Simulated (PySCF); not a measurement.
**C₇H₁₃AlO₂: density, localisation and related maps**

Input file:

```
{"job": {"kind": "uv", "xc": "CAM-B3LYP", "basis": "def2-SVPD", "ip": false, "nstates": 15}, "charge": 0, "multiplicity": 1}
Al     1.206101    -0.019740     0.853958
C      0.962315    -0.060585     2.796787
H     -0.096168     0.043923     3.089107
H      1.520438     0.748498     3.298258
H      1.326002    -1.009160     3.228183
C      2.973500    -0.011128     0.010838
H      2.917551    -0.120680    -1.085326
H      3.613313    -0.827463     0.387361
H      3.512190     0.930431     0.214969
O      0.168816     1.347187     0.120918
C     -0.870703     1.247864    -0.607834
C     -1.488098     2.542143    -1.032630
C     -1.430379     0.025127    -1.008581
C     -0.888156    -1.217454    -0.643382
C     -1.527190    -2.489461    -1.103061
O      0.150549    -1.352840     0.079092
H     -2.380227     2.404440    -1.654971
H     -1.748857     3.124299    -0.135464
H     -0.738739     3.129930    -1.584860
H     -2.323276     0.040063    -1.631890
H     -2.415371    -2.320479    -1.723323
H     -1.799640    -3.089558    -0.221283
H     -0.786713    -3.075706    -1.668624
```

Launched as:

```sh
OMP_NUM_THREADS=2 python probes_run.py task.json out
```

Geometry: PBE0-D3(BJ)/def2-SVP.

Computed with CAM-B3LYP/def2-SVPD, SCF density, gas phase in PySCF.

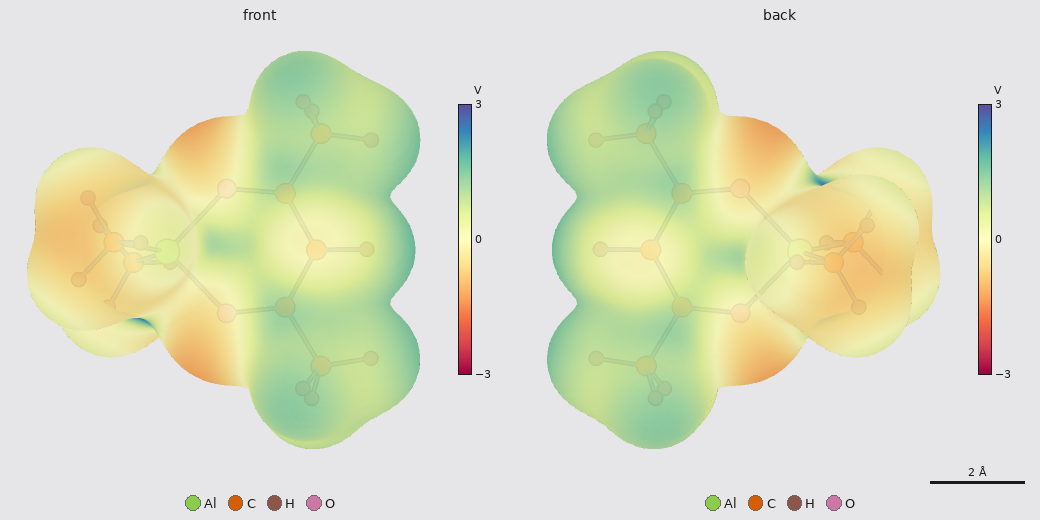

Figure 1. The electrostatic potential painted on the density surface at 0.004 e/bohr³, seen from the front and from behind; the colour scale runs from red (negative) to blue (positive).

### Where is the surface potential most negative and most positive?

The most negative region (about −1.2 V, or −28 kcal/mol for a unit charge) lies over O10 and O16, the most positive (about +2.1 V, or +48 kcal/mol for a unit charge) over Al1.

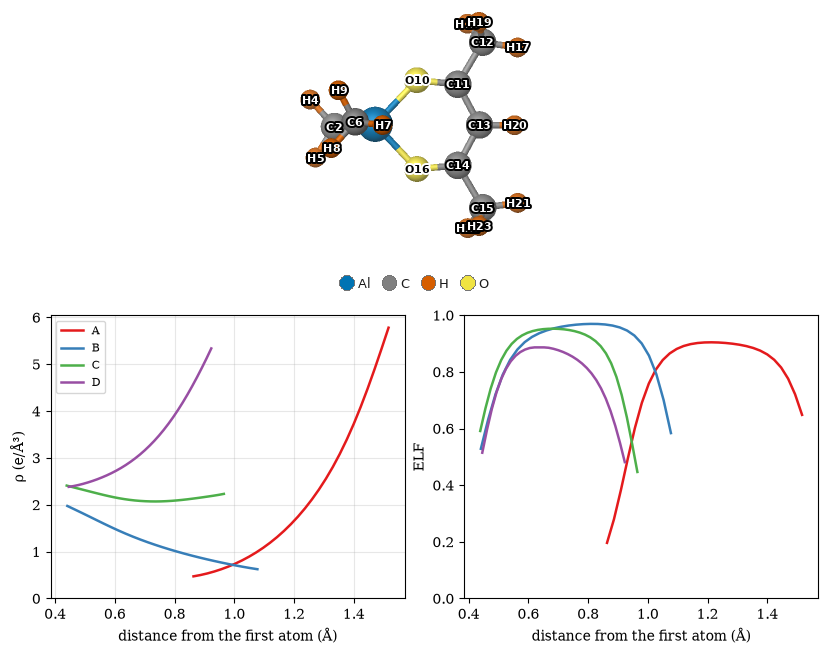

Figure 2. Total electron density and ELF along straight lines between neighbouring atoms. The curves leave out the atomic cores. The structure is drawn too.

### Which curve belongs to which contact (Al–O, C–Al, C–C and C–O)? The first atom named is at distance zero.

Curve A: Al–O (1.87 Å): ρ at the midpoint is about 0.58 e/Å³; the ELF peaks at about 0.90 in the valence shell of O, 0.7 Å from its nucleus, and is about 0.50 at the midpoint. Curve B: C–Al (1.96 Å): ρ at the midpoint is about 0.74 e/Å³; the ELF peaks at about 0.95 between the atoms (a polar covalent bond). Curve C: C–C (1.40 Å): the density is about 2.1 e/Å³ at the midpoint; the ELF peaks at about 0.95 between the atoms: a covalent bond. Curve D: C–O (1.27 Å): the density is about 2.8 e/Å³ at the midpoint; the ELF peaks at about 0.90 between the atoms: a polar covalent bond.

The TDDFT CAM-B3LYP/def2-SVPD run behind this (23 atoms in its input) took 76 s on 2 threads of Intel Xeon 6975P-C, with a peak memory of 2.2 GiB. The host was shared with other jobs, which can slow a run.
